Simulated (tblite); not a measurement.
# Run report: C₄H₇NO₂Si₂, geometry relaxation (part 1 of 2)

The run: geometry relaxation of C₄H₇NO₂Si₂. Method and program: GFN2-xTB geometry optimisation, gas phase (tblite 0.8.0).

It belongs to a series of runs on one base structure; here: H on C replaced by CH2CN.

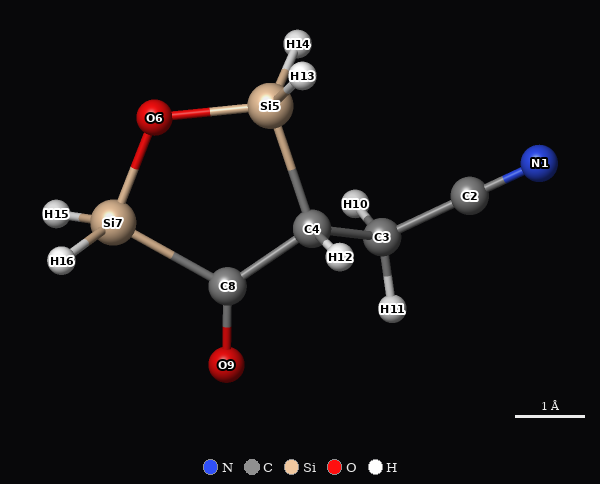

Figure 1. The structure as given in the input (ball-and-stick view, seen at a tilt; atoms are numbered from 1 in the order of the input).

Input:
```
{"job": {"kind": "relax", "xc": "GFN2-xTB", "basis": "xTB"}, "charge": 0, "multiplicity": 1}
N      3.720600     0.866900    -0.229100
C      2.791400     0.163300    -0.217600
C      1.616200    -0.708600    -0.179200
C      0.413900     0.001200     0.468500
Si    -0.331500     1.476700    -0.542800
O     -1.993800     1.103300    -0.574600
Si    -2.450600    -0.371600     0.135200
C     -0.710500    -1.011200     0.701400
O     -0.602400    -2.137600     1.176100
H      1.353400    -1.024300    -1.198300
H      1.853400    -1.621200     0.368400
H      0.681100     0.393600     1.463100
H     -0.108300     2.763800     0.159200
H      0.201000     1.434100    -1.935700
H     -3.079100    -1.223200    -0.899200
H     -3.362400    -0.096100     1.293100
```

The first line tells a small driver script what to run in tblite; the rest is the geometry in Å.

Launched with:
```bash
OMP_NUM_THREADS=1 python <driver script> task.json out
```

What the program printed:
```
step      E/eV     max force
  0    -725.81435    2.777
  1    -725.80219    7.491
  2    -726.00228    1.763
  3    -726.03187    1.782
  4    -726.06923    0.615
  5    -726.08913    0.339
  6    -726.09828    0.346
  7    -726.10677    0.223
  8    -726.11203    0.215
  9    -726.11749    0.258
 10    -726.12140    0.202
 11    -726.12458    0.158
 12    -726.12702    0.115
 13    -726.12906    0.128
 14    -726.13055    0.116
 15    -726.13153    0.068
 16    -726.13219    0.060
 17    -726.13275    0.057
 18    -726.13324    0.059
 19    -726.13363    0.051
 20    -726.13397    0.047
 21    -726.13429    0.049
 22    -726.13465    0.050
 23    -726.13504    0.058
 24    -726.13544    0.055
 25    -726.13585    0.053
 26    -726.13630    0.059
 27    -726.13691    0.066
 28    -726.13778    0.079
 29    -726.13894    0.100
 30    -726.14017    0.092
 31    -726.14125    0.081
 32    -726.14223    0.100
 33    -726.14337    0.103
 34    -726.14495    0.145
 35    -726.14697    0.183
 36    -726.14912    0.158
 37    -726.15137    0.163
 38    -726.15384    0.154
 39    -726.15566    0.348
 40    -726.15825    0.320
 41    -726.16064    0.159
 42    -726.16323    0.123
 43    -726.16435    0.117
 44    -726.16707    0.121
 45    -726.16906    0.122
 46    -726.17054    0.122
 47    -726.17179    0.157
 48    -726.17315    0.118
 49    -726.17572    0.096
 50    -726.17689    0.089
 51    -726.17798    0.077
 52    -726.17871    0.064
 53    -726.17953    0.065
 54    -726.18027    0.079
 55    -726.18084    0.072
 56    -726.18120    0.067
 57    -726.18148    0.045
 58    -726.18179    0.050
 59    -726.18228    0.069
 60    -726.18265    0.058
 61    -726.18293    0.038
 62    -726.18309    0.029
 63    -726.18320    0.023
 64    -726.18330    0.029
 65    -726.18339    0.029
 66    -726.18347    0.022
 67    -726.18353    0.015
 68    -726.18358    0.017
 69    -726.18363    0.016
 70    -726.18368    0.020
 71    -726.18373    0.020
 72    -726.18378    0.020
 73    -726.18384    0.019
 74    -726.18390    0.013
 75    -726.18393    0.013
 76    -726.18395    0.011
 77    -726.18398    0.013
 78    -726.18402    0.017
 79    -726.18407    0.015
 80    -726.18410    0.012
 81    -726.18412    0.011
 82    -726.18414    0.011
 83    -726.18416    0.011
 84    -726.18418    0.010
 85    -726.18420    0.006
```

Trajectory as extended XYZ (Å, eV, eV/Å), 14 of the 86 frames kept, from step=0 to step=85:
```
16
Properties=species:S:1:pos:R:3:forces:R:3 step=0 energy=-725.81435
N     3.7206    0.8669   -0.2291   -2.2300  -1.6540   0.0290
C     2.7914    0.1633   -0.2176    1.3940   1.0120  -0.0140
C     1.6162   -0.7086   -0.1792    0.4800   0.5120  -0.0660
C     0.4139    0.0012    0.4685   -0.4090   0.0080  -0.0740
Si   -0.3315    1.4767   -0.5428   -0.6440   0.0100  -0.3540
O    -1.9938    1.1033   -0.5746    1.4090  -0.9500   0.7220
Si   -2.4506   -0.3716    0.1352   -0.4600   0.9500  -0.2000
C    -0.7105   -1.0112    0.7014   -0.7070  -0.8880   0.3900
O    -0.6024   -2.1376    1.1761    0.5810   1.3060  -0.5560
H     1.3534   -1.0243   -1.1983    0.1140   0.2130   0.0620
H     1.8534   -1.6212    0.3684    0.1430  -0.0270   0.2210
H     0.6811    0.3936    1.4631    0.1130  -0.2790  -0.1500
H    -0.1083    2.7638    0.1592   -0.2400  -0.4520  -0.2310
H     0.2010    1.4341   -1.9357   -0.3400   0.0180   0.5000
H    -3.0791   -1.2232   -0.8992    0.2910   0.2860   0.2700
H    -3.3624   -0.0961    1.2931    0.5040  -0.0640  -0.5480
16
Properties=species:S:1:pos:R:3:forces:R:3 step=7 energy=-726.10677
N     3.6748    0.8350   -0.2298    0.0190   0.0390   0.0040
C     2.7587    0.1513   -0.2082   -0.1370  -0.0150   0.0500
C     1.6003   -0.7018   -0.1714    0.1090  -0.0490  -0.0500
C     0.3850    0.0028    0.4523    0.0950  -0.0560   0.0400
Si   -0.3127    1.4610   -0.5446   -0.1040   0.0540  -0.0940
O    -1.9073    1.0503   -0.5299    0.0080   0.0220   0.0010
Si   -2.4646   -0.3423    0.1335    0.0440   0.0660   0.0440
C    -0.7488   -1.0018    0.6985    0.1280  -0.0050  -0.0260
O    -0.5331   -2.0976    1.1532    0.0900  -0.2000   0.0410
H     1.3713   -0.9991   -1.1985   -0.0200  -0.0440  -0.0280
H     1.8623   -1.6034    0.3931   -0.0870  -0.0140   0.0630
H     0.6832    0.3542    1.4447   -0.0030  -0.0400   0.1150
H    -0.1507    2.7290    0.1394   -0.0920   0.0960   0.0560
H     0.1585    1.4362   -1.9177   -0.0550  -0.0090  -0.1440
H    -3.0503   -1.1885   -0.8901    0.0240   0.0200  -0.1180
H    -3.3342   -0.0761    1.2640   -0.0190   0.1350   0.0470
16
Properties=species:S:1:pos:R:3:forces:R:3 step=13 energy=-726.12906
N     3.6588    0.8421   -0.2239   -0.0050   0.0460   0.0220
C     2.7486    0.1503   -0.1996    0.0180  -0.0650  -0.0100
C     1.6016   -0.7139   -0.1712    0.0150   0.0390   0.0240
C     0.3923    0.0019    0.4540   -0.0220  -0.0550   0.0070
Si   -0.3121    1.4682   -0.5572    0.0110  -0.0900   0.0750
O    -1.8994    1.0469   -0.5213   -0.0270   0.0230  -0.0120
Si   -2.4530   -0.3411    0.1469    0.0730  -0.0310   0.0250
C    -0.7287   -1.0231    0.6992   -0.0090   0.1220  -0.0390
O    -0.4920   -2.1208    1.1415   -0.0040  -0.0250  -0.0450
H     1.3727   -1.0131   -1.2000    0.0040  -0.0340   0.0590
H     1.8413   -1.6102    0.4126    0.0030  -0.0010  -0.0320
H     0.6844    0.3302    1.4615   -0.0100   0.0270  -0.0780
H    -0.1944    2.7388    0.1425   -0.0190  -0.0030  -0.0300
H     0.1231    1.4345   -1.9496   -0.0440   0.0050   0.0390
H    -3.0254   -1.1582   -0.9112    0.0020  -0.0010  -0.0220
H    -3.3254   -0.0237    1.2645    0.0140   0.0450   0.0160
16
Properties=species:S:1:pos:R:3:forces:R:3 step=20 energy=-726.13397
N     3.6507    0.8539   -0.2144   -0.0010   0.0060   0.0140
C     2.7541    0.1440   -0.1961    0.0010  -0.0100  -0.0070
C     1.6086   -0.7211   -0.1671   -0.0180   0.0120   0.0150
C     0.3980   -0.0023    0.4511   -0.0460  -0.0040   0.0110
Si   -0.3172    1.4608   -0.5507    0.0140   0.0080  -0.0110
O    -1.9047    1.0490   -0.5183   -0.0050   0.0100   0.0070
Si   -2.4488   -0.3402    0.1522    0.0070  -0.0060   0.0100
C    -0.7232   -1.0217    0.6946   -0.0370   0.0030  -0.0210
O    -0.4885   -2.1292    1.1151    0.0040  -0.0120  -0.0320
H     1.3746   -1.0292   -1.1908    0.0290  -0.0090   0.0040
H     1.8426   -1.6181    0.4167    0.0220   0.0030   0.0110
H     0.6847    0.3393    1.4538    0.0130  -0.0010  -0.0120
H    -0.2104    2.7378    0.1344    0.0080   0.0180   0.0160
H     0.0999    1.4331   -1.9441    0.0100  -0.0080  -0.0440
H    -3.0151   -1.1502   -0.9165   -0.0050  -0.0060   0.0260
H    -3.3130    0.0029    1.2687    0.0050  -0.0050   0.0130
16
Properties=species:S:1:pos:R:3:forces:R:3 step=26 energy=-726.13630
N     3.6432    0.8597   -0.2000    0.0260   0.0190   0.0000
C     2.7517    0.1436   -0.1898    0.0240   0.0470   0.0170
C     1.6109   -0.7251   -0.1602    0.0140  -0.0050  -0.0150
C     0.3944   -0.0052    0.4458    0.0210   0.0260  -0.0270
Si   -0.3178    1.4628   -0.5574    0.0060  -0.0010  -0.0110
O    -1.9080    1.0573   -0.5115    0.0030  -0.0070  -0.0010
Si   -2.4516   -0.3327    0.1588   -0.0150   0.0050   0.0030
C    -0.7274   -1.0227    0.6829    0.0070  -0.0340  -0.0060
O    -0.4931   -2.1426    1.0716    0.0040   0.0150  -0.0210
H     1.3912   -1.0452   -1.1823   -0.0180  -0.0120  -0.0250
H     1.8558   -1.6155    0.4291   -0.0310  -0.0040   0.0370
H     0.6857    0.3470    1.4432   -0.0410  -0.0260   0.0180
H    -0.2117    2.7408    0.1339    0.0190  -0.0450  -0.0330
H     0.0897    1.4271   -1.9570   -0.0050   0.0040   0.0260
H    -3.0173   -1.1544   -0.9028   -0.0120   0.0280   0.0380
H    -3.3031    0.0139    1.2843   -0.0020  -0.0100  -0.0010
16
Properties=species:S:1:pos:R:3:forces:R:3 step=33 energy=-726.14337
N     3.6400    0.8984   -0.1515   -0.0580  -0.0380  -0.0160
C     2.7608    0.1659   -0.1615   -0.0030  -0.0260   0.0100
C     1.6354   -0.7278   -0.1439   -0.0020   0.0190   0.0370
C     0.3901   -0.0171    0.4127    0.0410   0.0270  -0.0200
Si   -0.3192    1.4508   -0.5876   -0.0240   0.0310  -0.0210
O    -1.9167    1.0773   -0.4929    0.0100  -0.0220  -0.0010
Si   -2.4586   -0.3041    0.1966   -0.0320  -0.0120  -0.0090
C    -0.7307   -1.0350    0.6219    0.0610  -0.0450   0.0390
O    -0.4951   -2.1836    0.9137   -0.0040  -0.0460   0.0030
H     1.4424   -1.0961   -1.1582    0.0440   0.0640   0.0680
H     1.8655   -1.5902    0.4940    0.0410   0.0140  -0.0560
H     0.6386    0.3391    1.4211   -0.0360  -0.0030   0.0040
H    -0.1845    2.7235    0.1044    0.0360   0.0050  -0.0290
H     0.0591    1.4104   -1.9941   -0.0120  -0.0130   0.0150
H    -3.0554   -1.1419   -0.8295   -0.0740   0.0220  -0.0520
H    -3.2792    0.0393    1.3435    0.0130   0.0230   0.0280
16
Properties=species:S:1:pos:R:3:forces:R:3 step=39 energy=-726.15566
N     3.6280    0.9570   -0.0939    0.0750   0.0370  -0.0040
C     2.7751    0.1956   -0.1006   -0.0540   0.0810   0.0280
C     1.6733   -0.7211   -0.0927    0.0140   0.0030  -0.0220
C     0.3790   -0.0382    0.3699   -0.0600  -0.1880   0.1360
Si   -0.3312    1.4310   -0.6357    0.0070  -0.1240   0.0530
O    -1.9260    1.0802   -0.4627    0.0040   0.0090   0.0170
Si   -2.4759   -0.2899    0.2546    0.0770  -0.0430  -0.0040
C    -0.7266   -1.0798    0.5296   -0.0270  -0.1990  -0.0580
O    -0.4844   -2.2599    0.6684   -0.0870   0.3360  -0.0180
H     1.5474   -1.1254   -1.1012   -0.0280   0.0090  -0.0120
H     1.9119   -1.5577    0.5743   -0.0340   0.0020  -0.0050
H     0.5283    0.3275    1.3949    0.0480   0.0330  -0.0010
H    -0.1039    2.7023    0.0265   -0.0140   0.0670   0.0190
H     0.0009    1.3724   -2.0476   -0.0080  -0.0440  -0.0880
H    -3.1838   -1.0793   -0.7440   -0.0230   0.0570   0.0160
H    -3.2197    0.0943    1.4487    0.1100  -0.0350  -0.0550
```

Time and hardware: the GFN2-xTB geometry optimisation behind this (16 atoms in its input) needed 0.61 s of wall time on one thread of Arm Neoverse V2, with a peak memory of 0.18 GiB. The host was shared with other jobs.
